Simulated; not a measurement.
## AlH3 (model cell, started as ReO3 type): a soft mode frozen in

Which phase does AlH3 (model cell, started as ReO3 type) fall into along its unstable mode, and how much energy does it gain?

Main program and level: unnamed code; DFT PBEsol, scalar-relativistic, plane waves, PAW.

The structure was built from a prototype and need not be the compound's stable phase.

## 1. The starting structure

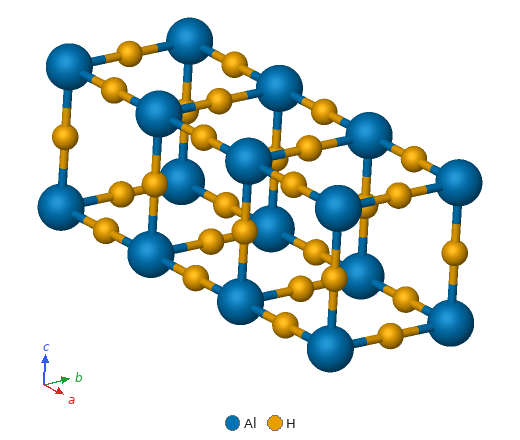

The cell as given, slightly off an axis (aluminium blue, hydrogen orange). 3×1×1 cells are drawn. Some periodic images of atoms are drawn too.

## 2. Phonons on a q mesh

The cell comes from relaxations at this level that are not shown. Stability and thermal properties need the whole zone. Linear response on a 4×4×4 q mesh gives force constants as far as a supercell of that size would, and the tensors from the zone-centre run are typed in so that the long-range dipole term is interpolated apart.

File input.yaml:

```yaml
crystal:
  lattice:
    - [3.4120061138, 0.0, 0.0]
    - [0.0, 3.4120061138, 0.0]
    - [0.0, 0.0, 3.4120061138]
  atoms:
    - { symbol: Al, position: [0.0, 0.0, 0.0] }
    - { symbol: H, position: [0.5, 0.0, 0.0] }
    - { symbol: H, position: [0.0, 0.5, 0.0] }
    - { symbol: H, position: [0.0, 0.0, 0.5] }
kpoints:
  mp_grid: { grid: [12, 12, 12] }
hamiltonian:
  xc: pbesol
scf:
  occupations: { method: fixed }
output:
  eigenvalues: true
phonons:
  method: dfpt
  qmesh: [4, 4, 4]
  temperatures: { t_max: 1000, t_step: 50 }
  qpath:
    path:
      - [[0.0, 0.0, 0.0], [0.0, 0.5, 0.0], [0.5, 0.5, 0.0], [0.0, 0.0, 0.0], [0.5, 0.5, 0.5], [0.0, 0.5, 0.0]]
      - [[0.5, 0.5, 0.5], [0.5, 0.5, 0.0]]
    npoints: 10
  non_analytic_term:
    high_frequency_dielectric_tensor: [[4.0558, 0.0, 0.0], [0.0, 4.0558, 0.0], [0.0, 0.0, 4.0558]]
    born_effective_charges:
      - { species: Al, tensor: [[2.795, 0.0, 0.0], [0.0, 2.795, 0.0], [0.0, 0.0, 2.795]] }
      - { species: H, tensor: [[-1.6177, 0.0, 0.0], [0.0, -0.5887, 0.0], [0.0, 0.0, -0.5887]] }
      - { species: H, tensor: [[-0.5887, 0.0, 0.0], [0.0, -1.6177, 0.0], [0.0, 0.0, -0.5887]] }
      - { species: H, tensor: [[-0.5887, 0.0, 0.0], [0.0, -0.5887, 0.0], [0.0, 0.0, -1.6177]] }
    source: "zone-centre run at this cell"
```

Run with:

```bash
dft run input.yaml --threads 4 --pin off --max-ram 7168MiB --backend cpu --events-out ev --progress --plain --runs-dir out
```

Numbers of over 12 decimals in the logs are rounded to 6 here.

Log:

```text
Engine: dft, aarch64-unknown-linux-gnu
Pseudopotentials: kind: paw
Pseudopotential: Al, paw, valence charge 3, recommended cutoff 420 eV (normal), Al.paw
Pseudopotential: H, paw, valence charge 1, recommended cutoff 420 eV (normal), H.paw
Functional definition: PBEsol
  exchange = pbesol_x
  correlation = pbesol_c
Crystal: 4 atoms, lattice volume = 39.722 Å³
Basis set: ecut = 420 eV, 751 PW (Γ), exchange–correlation on 48×48×48 points (8 copies of the dense FFT grid, shifted against one another)
Bands: 7, of which v1, the nominal top of the filled ones, is band 3 counted from 1 (2 counted from 0)
Symmetry: 48 space group operations
k-points: 84 of 1728
Non-local potential: Al, projectors of the file, l = 0: 2, l = 1: 2, l = 2: 1
Non-local potential: H, projectors of the file, l = 0: 2, l = 1: 1
PAW form: soft (Blöchl's): semilocal exchange-correlation on the pseudo side does not see the compensation charge
PAW frozen core: Al, regenerated for the run's functional, and the local potential with it (the file was generated under x = pbe(κ = 0.804, μ = 0.219515), c = pbe(β = 0.066725))
PAW one-centre angular grid: Al, 110 points (default); XC on 64 Gauss nodes
PAW one-centre angular grid: H, 110 points (default); XC on 64 Gauss nodes
Initial density: superposition of atomic densities (neutral atoms: chi_scale 0, normalization atom), corrected by the library's trained network
Initial wavefunctions: pseudopotential atomic-orbital guess
Functional: x = pbesol(κ = 0.804, μ = 0.123457), c = pbesol(β = 0.046)
SCF iter   1: F=—  HF=-571.346057 eV  |F-HF|=—  |Δ(HF+E_count)|=         —  Δρ=7.59e-3  dr2=1.51e-2  ethr=1.77e-3  ⟨swp⟩=4.3  Hψ=4336  notcnv=0  defer=137
preconditioner: auto → none  [insulator: Δε(μ)=0.405 eV  Ē_g=10.793 eV  n_scr=6 (ndim 8)  ℏωp=14.4 eV  f_vac=0.013  ε∞_Penn≈2.8]
SCF iter   2: F=—  HF=-571.342029 eV  |F-HF|=—  |Δ(HF+E_count)|=   4.03e-3  Δρ=2.56e-3  dr2=1.72e-3  ethr=2.52e-4  ⟨swp⟩=1.9  Hψ=1390  notcnv=0  defer=131
SCF iter   3: F=—  HF=-571.341690 eV  |F-HF|=—  |Δ(HF+E_count)|=   3.39e-4  Δρ=1.50e-4  dr2=5.60e-6  ethr=2.86e-5  ⟨swp⟩=3.0  Hψ=1013  notcnv=0  defer=163
SCF iter   4: F=—  HF=-571.341704 eV  |F-HF|=—  |Δ(HF+E_count)|=   1.45e-5  Δρ=2.77e-5  dr2=1.78e-7  ethr=9.33e-8  ⟨swp⟩=2.1  Hψ=923  notcnv=0  defer=41
SCF iter   5: F=—  HF=-571.341705 eV  |F-HF|=—  |Δ(HF+E_count)|=   6.63e-7  Δρ=2.12e-6  dr2=1.55e-9  ethr=2.96e-9  ⟨swp⟩=2.1  Hψ=831  notcnv=0
SCF iter   6: F=—  HF=-571.341705 eV  |F-HF|=—  |Δ(HF+E_count)|=   4.80e-9  Δρ=2.89e-7  dr2=3.33e-11  ethr=2.59e-11  ⟨swp⟩=2.1  Hψ=826  notcnv=0
SCF iter   7: F=-571.341705 eV  HF=-571.341705 eV  |F-HF|=0.00e0  |Δ(HF+E_count)|=  1.50e-11  Δρ=1.71e-8  dr2=6.84e-14  ethr=1.00e-12  ⟨swp⟩=6.8  Hψ=3138  notcnv=0
SCF 1 converged in 7 iterations: F = -571.341705 eV  dr2 = 6.84e-14
  greatest PAW one-centre occupation: 0.389 electrons in one spin orbital (limit 2), on the Al atom at site 0 (counted from 0), in its partial waves of l = 0
NSCF: frozen V_eff on 84 k-points
NSCF: frozen V_eff on 343 k-points
DFPT response loops at q = (0, 0, 0) (fractional): preconditioner auto → none (the input reference at scf.mixing.eps_inf says where Resta's filter doesn't serve); β = 0.50; Broyden in place of MSR1
NSCF: frozen V_eff on 1176 k-points
DFPT response loops at q = (0, 0, 0.25) (fractional): preconditioner auto → Resta (q_TF=auto, 1.991 Å⁻¹)  ε∞=11.0 (no band partly filled); β = 1.00, the filter's whole step (`scf.mixing.beta` (0.50) is not read by the response loops at its default; to damp them type it under 1.00, their step now; it binds the ground state too); Broyden in place of MSR1
NSCF: frozen V_eff on 686 k-points
DFPT response loops at q = (0, 0, -0.5) (fractional): mixed as the last ones told, above
NSCF: frozen V_eff on 2016 k-points
DFPT response loops at q = (0, 0.25, 0.25) (fractional): preconditioner auto → none (the input reference at scf.mixing.eps_inf says where Resta's filter doesn't serve); β = 0.50; Broyden in place of MSR1
NSCF: frozen V_eff on 1176 k-points
DFPT response loops at q = (0, 0.25, -0.5) (fractional): preconditioner auto → Resta (q_TF=auto, 1.991 Å⁻¹)  ε∞=11.0 (no band partly filled); β = 1.00, the filter's whole step (`scf.mixing.beta` (0.50) is not read by the response loops at its default; to damp them type it under 1.00, their step now; it binds the ground state too); Broyden in place of MSR1
NSCF: frozen V_eff on 686 k-points
DFPT response loops at q = (0, -0.5, -0.5) (fractional): mixed as the last ones told, above
NSCF: frozen V_eff on 3456 k-points
DFPT response loops at q = (0.25, 0.25, 0.25) (fractional): preconditioner auto → none (the input reference at scf.mixing.eps_inf says where Resta's filter doesn't serve); β = 0.50; Broyden in place of MSR1
NSCF: frozen V_eff on 2016 k-points
DFPT response loops at q = (0.25, 0.25, -0.5) (fractional): preconditioner auto → Resta (q_TF=auto, 1.991 Å⁻¹)  ε∞=11.0 (no band partly filled); β = 1.00, the filter's whole step (`scf.mixing.beta` (0.50) is not read by the response loops at its default; to damp them type it under 1.00, their step now; it binds the ground state too); Broyden in place of MSR1
NSCF: frozen V_eff on 1176 k-points
DFPT response loops at q = (0.25, -0.5, -0.5) (fractional): mixed as the last ones told, above
NSCF: frozen V_eff on 686 k-points
DFPT response loops at q = (-0.5, -0.5, -0.5) (fractional): preconditioner auto → none (the input reference at scf.mixing.eps_inf says where Resta's filter doesn't serve); β = 0.50; Broyden in place of MSR1
SCF converged after 7 iterations
Free energy (F): -571.341705 eV
Harris-Foulkes:  -571.341705 eV  (|F-HF|=0.00e0)
Internal energy: -571.341705 eV  (E = F + TS)
E sigma→0 (E₀):  -571.341705 eV
Fermi energy:    0.728612 eV
--- Per-component energies (eV) ---
  E_band       = -18.598061
  E_kinetic    = 65.496371
  E_local      = -63.036793  (includes V_loc(G=0)·N_el)
  E_nonlocal   = 14.156219
  E_hartree    = 17.013540
  E_xc         = -65.917779
  E_vxc        = -63.728525  (∫ρ·V_xc dr)
  E_paw        = -456.203925  (= ΣΔE_a)
  E_vpaw       = -5.508178  (= ΣTr[D̂ρ^β])
  E_aug_tail   = -0.004236  (compensation charges beyond the density's cutoff)
  E_ewald      = -82.864241
  E_core_change = 0.019139  (= ΣΔE_core)
  E_smearing   = -0.000000  (= −TS)
  E_closure    = 0.000000  (closes the sum)
  Σ components = -571.341705   (vs F -571.341705, Δ=0.00e0)
--- Band table (eV; the first three rows and the last of 84) ---
  k-point 0: bands = ["-8.0823", "0.3638", "0.3638", "6.0327", "6.0327", "6.0327", "10.4661"]
  k-point 1: bands = ["-8.0084", "0.0491", "0.3865", "6.0974", "6.0974", "6.2303", "10.7498"]
  k-point 2: bands = ["-7.7901", "-0.7317", "0.4497", "6.2872", "6.2872", "6.7103", "11.5067"]
  k-point 83: bands = ["-2.3970", "-2.3970", "-2.3970", "1.2268", "6.2766", "6.2766", "6.2766"]
--- Phonons (Γ-DFPT): 3 representative perturbations + reference (Σ response iterations 10) ---
  ASR residual: 8.009e-5 → 0.000e0 eV/Å²; symmetrization residual: 5.766e-8 eV/Å²
  ASR residual per site (eV/Å²): 8.01e-5 4.22e-5 4.22e-5 4.22e-5
  Γ frequencies (cm⁻¹): 0.00 0.00 0.00 492.27 492.27 492.27 571.66 571.66 571.66 1863.63 1863.63 1863.63
--- Phonons (arbitrary-q DFPT): 10 irreducible q on the 4×4×4 mesh ---
  q = [0.0000, 0.0000, 0.0000] (star 1, of the zone-centre solve; hermiticity 9.43e-9, symmetrization 3.49e-15): -0.00 0.00 0.00 492.27 492.27 492.27 571.66 571.66 571.66 1863.63 1863.63 1863.63
  q = [0.0000, 0.0000, 0.2500] (star 6, 7 solved perturbations in 3612 linear systems a pass and spin channel, the states on 588 of 1728 k-point pairs; hermiticity 1.14e-8, symmetrization 3.39e-15): 103.27 103.27 248.02 516.32 516.32 582.19 582.19 591.26 762.54 1867.31 1867.31 2047.54
  q = [0.0000, 0.0000, -0.5000] (star 3, 7 solved perturbations in 2107 linear systems a pass and spin channel, the states on 343 of 1728 k-point pairs; hermiticity 7.92e-9, symmetrization 1.31e-10): 139.86 139.86 353.77 537.97 537.97 591.44 591.44 605.49 767.74 1870.79 1870.79 2036.37
  q = [0.0000, 0.2500, 0.2500] (star 12, 7 solved perturbations in 6132 linear systems a pass and spin channel, the states on 1008 of 1728 k-point pairs; hermiticity 8.46e-9, symmetrization 1.10e-15): 139.71 219.20 281.78 403.01 547.58 587.32 590.14 660.60 779.96 1758.62 1870.71 2080.71
  q = [0.0000, 0.2500, -0.5000] (star 12, 12 solved perturbations on 588 of 1728 k-point pairs; hermiticity 8.60e-9, symmetrization 1.09e-10): 163.29 242.41 287.73 397.36 571.82 598.10 615.50 683.55 795.59 1704.88 1874.05 2084.69
  q = [0.0000, -0.5000, -0.5000] (star 3, 7 solved perturbations in 2107 linear systems a pass and spin channel, the states on 343 of 1728 k-point pairs; hermiticity 8.38e-9, symmetrization 4.19e-9): -314.24 180.26 378.42 378.42 604.75 604.75 684.65 684.65 824.40 1514.79 1877.52 2100.54
  q = [0.2500, 0.2500, 0.2500] (star 8, 3 solved perturbations in 3600 linear systems a pass and spin channel, the states on 1728 of 1728 k-point pairs; hermiticity 3.22e-9, symmetrization 3.35e-15): 227.04 227.04 321.99 354.82 426.36 426.36 722.86 722.86 788.50 1761.01 1761.01 2110.60
  q = [0.2500, 0.2500, -0.5000] (star 12, 7 solved perturbations in 6132 linear systems a pass and spin channel, the states on 1008 of 1728 k-point pairs; hermiticity 6.47e-9, symmetrization 1.45e-9): 222.06 247.49 253.12 322.85 412.57 476.66 735.99 764.27 801.19 1685.51 1763.32 2119.79
  q = [0.2500, -0.5000, -0.5000] (star 6, 7 solved perturbations in 3612 linear systems a pass and spin channel, the states on 588 of 1728 k-point pairs; hermiticity 8.73e-9, symmetrization 2.67e-9): -314.57 232.99 232.99 324.59 454.60 454.60 780.21 780.21 820.31 1552.21 1744.71 2134.86
  q = [-0.5000, -0.5000, -0.5000] (star 1, 3 solved perturbations in 735 linear systems a pass and spin channel, the states on 343 of 1728 k-point pairs; hermiticity 3.78e-11, symmetrization 2.09e-11): -314.74 -314.74 -314.74 430.94 430.94 430.94 815.23 815.23 815.23 1583.53 1583.53 2152.05
  sum rule: each row above includes the acoustic sum rule's correction from the zone centre's row sums; it moved no ω² by more than (3.38 cm⁻¹)²
  mesh force constants: q→R imaginary residual 3.09e-43; ASR residual 8.009e-5 → 0.000e0 eV/Å²; symmetrization residual 1.599e-14 eV/Å²
  interpolated dispersion: 63 rows × 12 modes
  density of states and harmonic sums: on the 20×20×20 q-mesh, interpolated from the force constants of a 4×4×4 supercell (with the dipole–dipole term of supplied tensors)
  largest difference from the sums on the solved wave vectors: F 4.29e-3 eV, S 1.32e-5 and C_V 9.29e-6 eV/K
  zero-point energy: 0.608012 eV/cell   skipped modes (ω ≤ 0): 122, of them read as no rigid motion or as one in doubt: 119 (3.400e-1 modes/cell left out, lowest -314.74 cm⁻¹)   left out of the sums: 2.84e-2 of the cell's modes: C_V's classical limit lies that fraction below 3 k_B per atom; for a crystal, a wire or a layer, F and S can be off by more, and a phonons.interpolated_qmesh denser along its periods is the remedy for the sampling
```

The job ended after 91 s (4 threads of Arm Neoverse V2, shared host; peak memory 1.2 GiB; 5.9 min of CPU time).

Numbers from this step:

```
gap on the k-mesh                                       : 0.4982 eV
volume per atom                                         : 9.930 Å³
sum-rule residual before enforcement                    : 8.01e-5 eV/Å²
lowest frequency on the path                            : -314.7 cm⁻¹
point group                                             : m-3m
highest frequency on the path or at a solved wavevector : 2152 cm⁻¹
highest optical mode at the zone centre (no LO-TO term) : 1864 cm⁻¹
lowest optical zone-centre mode                         : 492.3 cm⁻¹
lowest mode on the q mesh (acoustic modes at Γ apart)   : -314.7 cm⁻¹
```

Frequencies (cm⁻¹) solved at each irreducible wavevector; negative means imaginary. Frequencies by wavevector, by row:

```
q in reciprocal lattice units  star  mode 1  mode 2  mode 3  mode 4  mode 10  mode 11  mode 12
                        0 0 0     1       0       0       0   492.3     1864     1864     1864
                     0 0 0.25     6   103.3   103.3     248   516.3     1867     1867     2048
                     0 0 -0.5     3   139.9   139.9   353.8     538     1871     1871     2036
                  0 0.25 0.25    12   139.7   219.2   281.8     403     1759     1871     2081
                  0 0.25 -0.5    12   163.3   242.4   287.7   397.4     1705     1874     2085
                  0 -0.5 -0.5     3  -314.2   180.3   378.4   378.4     1515     1878     2100
               0.25 0.25 0.25     8     227     227     322   354.8     1761     1761     2111
               0.25 0.25 -0.5    12   222.1   247.5   253.1   322.9     1686     1763     2120
               0.25 -0.5 -0.5     6  -314.6     233     233   324.6     1552     1745     2135
               -0.5 -0.5 -0.5     1  -314.7  -314.7  -314.7   430.9     1584     1584     2152
```

Interpolated from a 4×4×4 q mesh, with the LO-TO term (at Γ the limit along the path; where Γ stands inside the path, tables give the limit on arrival). Phonon branches along the path, in cm⁻¹:

```
    point  branch 1  branch 2  branch 3  branch 4  branch 9  branch 10  branch 11  branch 12
        Γ         0         0         0       492       757       1864       1864       2058
        X       140       140       354       538       768       1871       1871       2036
        M      -314       180       378       378       824       1515       1878       2100
        Γ         0         0         0       492       757       1864       1864       2058
        R      -315      -315      -315       431       815       1584       1584       2152
        X       140       140       354       538       768       1871       1871       2036
jump to R      -315      -315      -315       431       815       1584       1584       2152
        M      -314       180       378       378       824       1515       1878       2100
```

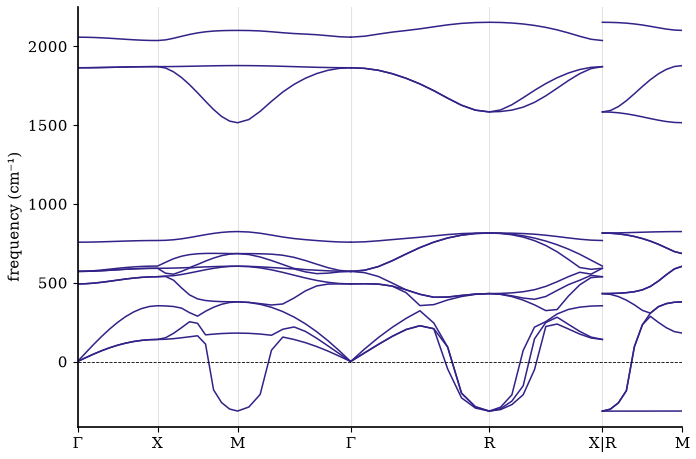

Phonon branches along the path.

Symmetry leaves 10 wavevectors to solve. The lowest mode among them, the acoustic zeros apart, lies at q = (-0.5, -0.5, -0.5) and is imaginary, 314.7i cm⁻¹, so the energy falls along it.

## 3. The mode frozen in, largest atomic shift 0 Å

The mode followed lies at q = (-0.5, -0.5, -0.5) with frequency 314.7i cm⁻¹ and is 3-fold degenerate, the softest among the wavevectors solved. At small amplitude the distorted cell has space group no. 74 by a symmetry search on the positions. The undistorted cell that holds it gives the zero of energy on the same k mesh.

System of this step: AlH3 (model cell, started as ReO3 type). It takes space group Pm-3m (No. 221, cubic). Conventional cell: a = 3.412 Å, b = 3.412 Å, c = 3.412 Å, α = 90.00°, β = 90.00°, γ = 90.00°. Nearest to Al lie 6 H at 1.71 Å. H has 2 Al at 1.71 Å nearest. Farther neighbours are not listed.

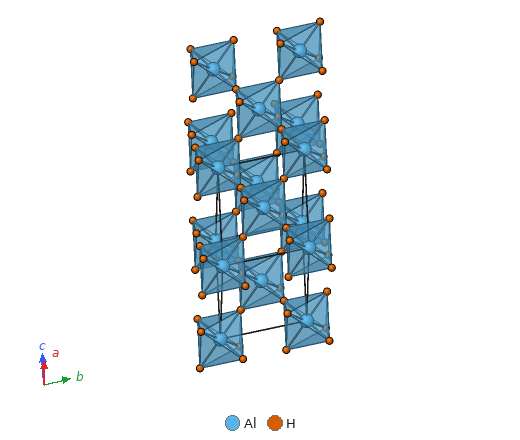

The cell of this step (aluminium blue, hydrogen orange). 1×1×2 cells are drawn. Some periodic images of atoms are drawn too.

File input.yaml:

```yaml
crystal:
  lattice:
    - [3.4120061138, 3.4120061138, 0.0]
    - [3.4120061138, 0.0, 3.4120061138]
    - [3.4120061138, 0.0, -3.4120061138]
  atoms:
    - { symbol: Al, position: [0.0, 0.0, 0.0] }
    - { symbol: Al, position: [0.0, 0.5, 0.5] }
    - { symbol: H, position: [0.0, 0.25, 0.25] }
    - { symbol: H, position: [0.0, 0.75, 0.75] }
    - { symbol: H, position: [0.5, 0.25, 0.25] }
    - { symbol: H, position: [0.5, 0.75, 0.75] }
    - { symbol: H, position: [0.0, 0.25, 0.75] }
    - { symbol: H, position: [0.0, 0.75, 0.25] }
kpoints:
  mp_grid: { grid: [10, 10, 10] }
hamiltonian:
  xc: pbesol
scf:
  occupations: { method: gaussian, width: 0.02 }
output:
  forces: true
  stress: true
  eigenvalues: true
```

Log:

```text
[...]
Crystal: 8 atoms, lattice volume = 79.444 Å³
Basis set: ecut = 420 eV, 1471 PW (Γ), exchange–correlation on 72×72×72 points (8 copies of the dense FFT grid, shifted against one another)
Bands: 14, of which v1, the nominal top of the filled ones, is band 6 counted from 1 (5 counted from 0)
Symmetry: 96 space group operations
[...]
k-points: 47 of 1000
[...]
k-point 0: bands = [... 2 lower, -2.3970, -2.3970, 0.3638, 0.3638, 1.2268, 6.0327, 6.0327, 6.0327, ... 3 higher]
  k-point 1: bands = [... 2 lower, -2.3671, -2.3671, 0.2055, 0.2055, 1.5669, 5.8277, 6.2583, 6.3188, ... 3 higher]
  k-point 2: bands = [... 2 lower, -2.2730, -2.2730, -0.1852, -0.1852, 2.2758, 5.3559, 6.3446, 6.8240, ... 3 higher]
  k-point 46: bands = [... 2 lower, -3.6035, -3.3650, -1.3236, -0.3064, 5.8112, 7.0821, 7.1330, 7.2152, ... 3 higher]
[key lines of the parts left out:]
SCF converged after 6 iterations
Free energy (F): -1142.683421 eV
Fermi energy:    0.978126 eV
P = ⅓ Tr σ = -0.0010 GPa (-0.010 kbar)
```

Elapsed: 0.75 s, on 4 threads; peak memory 0.35 GiB; 2.5 s of CPU time.

Numbers from this step:

```
pressure                         : -9.96e-4 GPa
gap on the k-mesh                : 0.4981 eV
energy from the undistorted cell : 0 meV/atom
```

At this level the gap is 0.50 eV on the k-mesh of the self-consistent run, which can miss the band edges.

## 4. The mode frozen in, largest atomic shift 0.45 Å

The atoms are moved along the unstable eigenvector, the largest shift by 0.45 Å, with the cell fixed.

input.yaml, the sections that differ from step 3:

```yaml
crystal:
  lattice:
    - [3.4120061138, 3.4120061138, 0.0]
    - [3.4120061138, 0.0, 3.4120061138]
    - [3.4120061138, 0.0, -3.4120061138]
  atoms:
    - { symbol: Al, position: [0.0, 0.0, 0.0] }
    - { symbol: Al, position: [0.0, 0.5, 0.5] }
    - { symbol: H, position: [0.0, 0.2966291737, 0.2033708263] }
    - { symbol: H, position: [0.0, 0.7033708263, 0.7966291737] }
    - { symbol: H, position: [0.5, 0.2966291737, 0.2033708263] }
    - { symbol: H, position: [0.5, 0.7033708263, 0.7966291737] }
    - { symbol: H, position: [0.0932583474, 0.1567416526, 0.6567416526] }
    - { symbol: H, position: [-0.0932583474, 0.8432583474, 0.3432583474] }
# kpoints, hamiltonian, scf, output: as in step 3
```

Log:

```text
[...]
Crystal: 8 atoms, lattice volume = 79.444 Å³
Basis set: ecut = 420 eV, 1471 PW (Γ), exchange–correlation on 72×72×72 points (8 copies of the dense FFT grid, shifted against one another)
Bands: 14, of which v1, the nominal top of the filled ones, is band 6 counted from 1 (5 counted from 0)
Symmetry: 8 space group operations
[...]
k-points: 171 of 1000
[...]
k-point 0: bands = [... 2 lower, -2.1119, -1.9877, 0.1732, 0.2476, 1.2961, 5.7417, 5.8343, 6.1168, ... 3 higher]
  k-point 1: bands = [... 2 lower, -2.0898, -2.0320, 0.0569, 0.1257, 1.6225, 5.5638, 5.8211, 6.0450, ... 3 higher]
  k-point 2: bands = [... 2 lower, -2.0184, -1.9880, -0.2465, -0.1863, 2.2880, 5.0978, 6.0208, 6.2722, ... 3 higher]
  k-point 170: bands = [... 2 lower, -3.5506, -3.2541, -1.1613, -0.2711, 5.5907, 6.2444, 7.3312, 7.5736, ... 3 higher]
[key lines of the parts left out:]
SCF converged after 6 iterations
Free energy (F): -1142.739705 eV
Fermi energy:    1.095400 eV
P = ⅓ Tr σ = -3.5755 GPa (-35.755 kbar)
```

It took 2.2 s on 4 threads; peak memory 0.46 GiB.

This step gave:

```
pressure                         : -3.575 GPa
gap on the k-mesh                : 0.4014 eV
energy from the undistorted cell : -7.036 meV/atom
```

The energy, extrapolated to zero smearing, is -7.04 meV/atom against the undistorted cell.

The run ends at a pressure of -3.58 GPa, with forces up to 0.069 eV/Å.

(Part 1 of 3 ends here.)

[Logs are printed without paths, hosts, clocks, repeated set-up lines and the standing remarks that a program may print on its own settings, such as how far it seeks lower states.]

[Hosts, paths, dates, database ids (printed as entryN), source tags and the programs' standing remarks are cut or masked in the printed files.]
